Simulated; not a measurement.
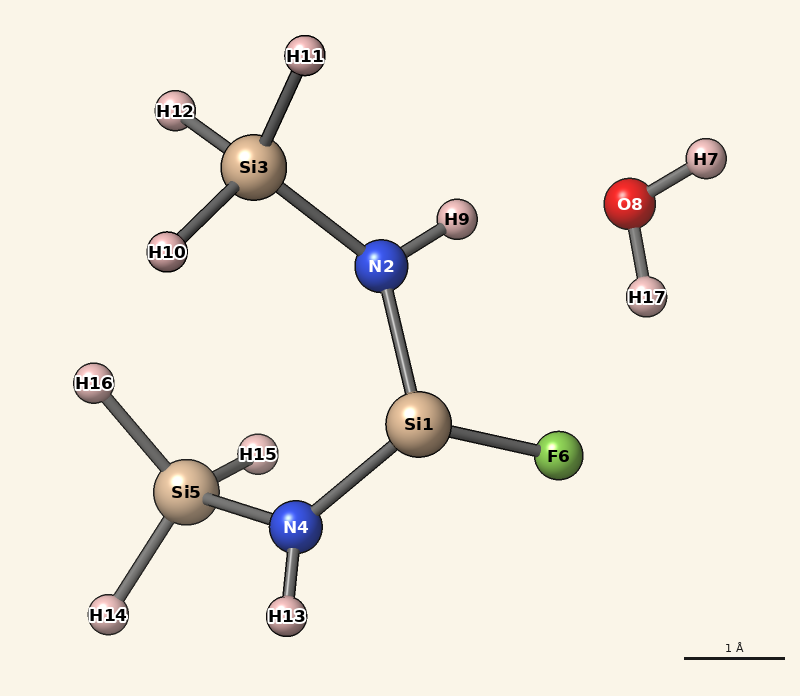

Charge 0, doublet. The computed structure is the end point of a PBE0-D4/def2-TZVP optimisation.

Which hydrogen bonds does the structure hold? Count O, N, F, S and Cl donors.

```json
{"D–H···A": "N2–H9···O8", "D–H (Å)": "1.02", "H···A (Å)": "2.00", "angle (°)": "157", "kind": "intermolecular"}
{"D–H···A": "O8–H17···F6", "D–H (Å)": "0.96", "H···A (Å)": "2.11", "angle (°)": "138", "kind": "intermolecular"}
```

Cost: the PBE0-D4/def2-TZVP run behind this needed 3.9 min (wall time) on one NVIDIA H100 GPU, with 4 threads of AMD EPYC 7R13. Shared host and GPU; development build.
